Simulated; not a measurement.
How methods differ on CH6BNO2 (SMILES COB(N)O)

The species is CH6BNO2 (11 atoms), meant as a singlet with charge 0. As SMILES, `COB(N)O`. The coordinates come from a PBE0-D4/def2-TZVP relaxation. This is one conformer, not always the lowest.

```xyz
11

C     0.7135    0.8516    1.1297
O    -0.4467    0.1025    0.8785
B    -0.6440   -0.5067   -0.3384
N     0.2758   -0.4319   -1.4037
O    -1.8010   -1.2231   -0.5148
H     0.8013    1.7018    0.4431
H     0.6544    1.2386    2.1476
H     1.6169    0.2360    1.0476
H     1.1441    0.0663   -1.3669
H     0.0952   -0.8909   -2.2775
H    -2.3441   -1.2011    0.2754
```

Quantity: the vertical ionisation energy (to the doublet cation), in eV. The values are calculated.

```tsv
level	kind	program	value (eV)	less CCSD(T)/6-31G*	CPU time (all runs)
BLYP/6-31G* (spherical functions)	GGA	unnamed code	9.06	-0.47	29 s
revPBE/6-31G* (spherical functions)	GGA	unnamed code	9.16	-0.37	27 s
r2SCAN/6-31G* (spherical functions)	meta-GGA	unnamed code	9.41	-0.12	48 s
PBE0/6-31G* (spherical functions)	global hybrid	unnamed code	9.62	+0.09	23 s
MP2/6-31G* (spherical functions)	perturbation theory	unnamed code	9.75	+0.22	9.9 s
BCCD(T)/6-31G* (spherical functions)	coupled cluster or CI	unnamed code	9.53	0.00	2.8 min
CCSD(T)/6-31G* (spherical functions)	coupled cluster or CI	unnamed code	9.53	0.00	2.2 min
CCSD/6-31G* (spherical functions)	coupled cluster or CI	unnamed code	9.56	+0.03	99 s
```

Differences are taken from CCSD(T)/6-31G* (spherical functions) for orientation; it has basis-set and higher-order errors of its own. The values span 9.06 to 9.75 eV. Times are those of the runs behind each value, whatever else they computed, on shared processors: orders of magnitude only.

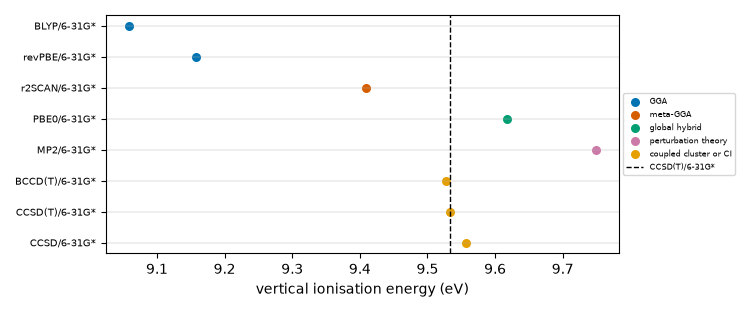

The values of the table, level by level.

Hardware for the timed run behind this: one thread of Arm Neoverse V1. The host was shared, and the program was a development build.
